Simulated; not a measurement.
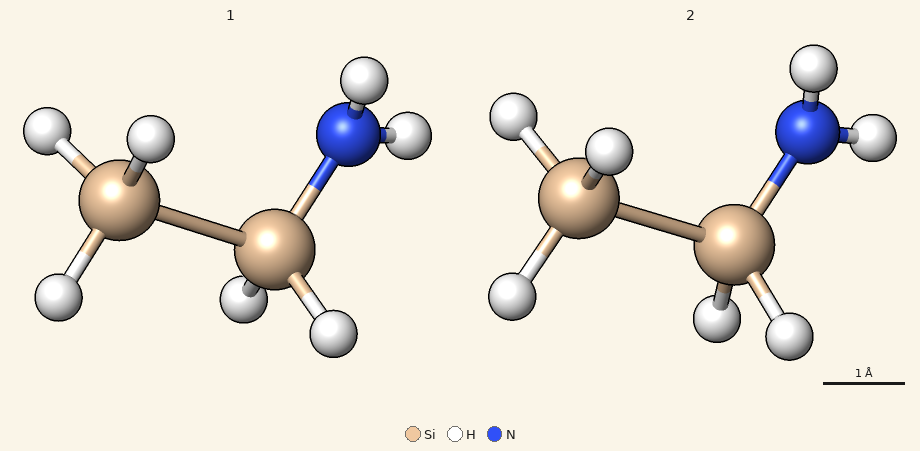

Two geometries of Si2NH7, drawn at one scale. One is the start of a relaxation, the other its converged end. The picture is a ball-and-stick view, seen at a tilt.

Method: RHF/def2-SVP. Settings: no spin polarisation; force threshold 0.03 eV/Å; at most 50 steps.

Which one is relaxed?

Answer. Structure 1 is the relaxed one. The run was meant to prepare an end point of a later path (reaction) calculation, from a guessed geometry; whether the relaxed structure still is that end point isn't judged here. The largest move after the best rigid fit is that of an H atom, 0.36 Å. Largest moves by element: H 0.36 Å, N 0.07 Å, Si 0.07 Å. Some distances before and after: H–Si 1.453 → 1.491 Å, Si–Si 2.360 → 2.368 Å, H–Si 1.492 → 1.485 Å, N–Si 1.725 → 1.731 Å. Among the angles between lasting bonds that change: H–Si–H 83.0° → 106.4°, H–Si–N 113.8° → 108.0°, H–Si–Si 115.5° → 110.5°. The energy falls by 0.446 eV in 8 accepted moves (9 points after the start). Largest force component: 1.4 eV/Å at the start, 0.011 eV/Å at the end. The line search rejected the trial step at point 2 of the run, counted from 0. The forces were under the threshold at step 6 (counted from 0), but the run went on from there.

Limits of the set-up: Hartree-Fock leaves out electron correlation.

Timing: the run behind this (10 atoms in its input) took 12 s (wall time) on one thread of Arm Neoverse V2, with a peak memory of 0.14 GiB. Command: `dft run input.yaml --threads 1 --pin off --max-ram 2048MiB --backend cpu --events-out ev --progress --plain --runs-dir out`. The host was shared, so the time is rough. The program was a development build.
